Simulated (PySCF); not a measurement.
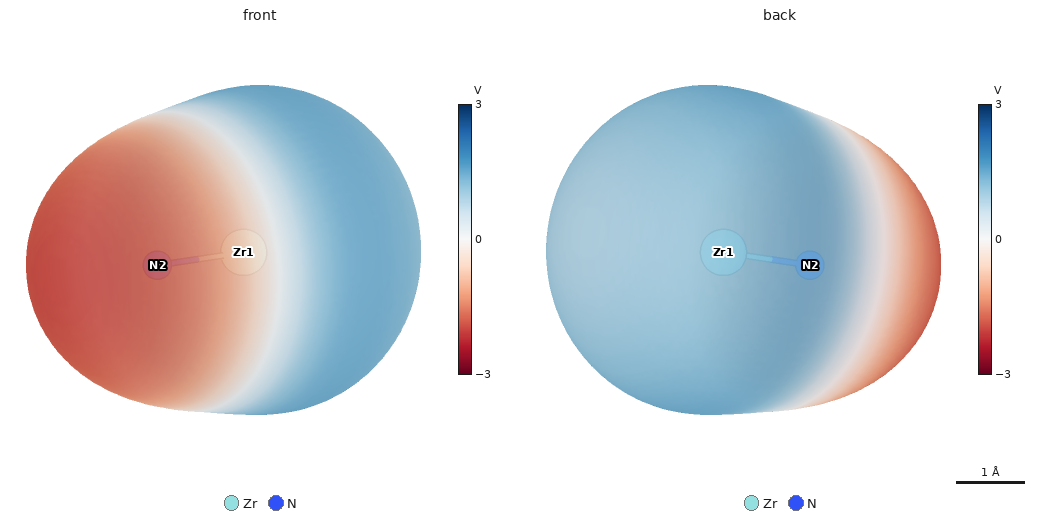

ZrN (doublet). The molecular electrostatic potential painted on the density surface at 0.001 e/bohr³, seen from the front and from behind; red is negative and blue positive.

Core potentials replace the inner electrons of Zr.

Level of theory: PBE0/def2-TZVPPD, non-relativistic Hamiltonian with scalar-relativistic core potentials where named, at a bond length of 1.679 Å (PySCF).

Q: Which sites attract a positive test charge, and which a negative one?

A: A positive charge is drawn to the negative regions and a negative charge to the positive ones. The most negative region (about −2.0 V) lies over N2, the most positive (about +1.4 V) over Zr1. N2 is a likely acceptor of a hydrogen bond.
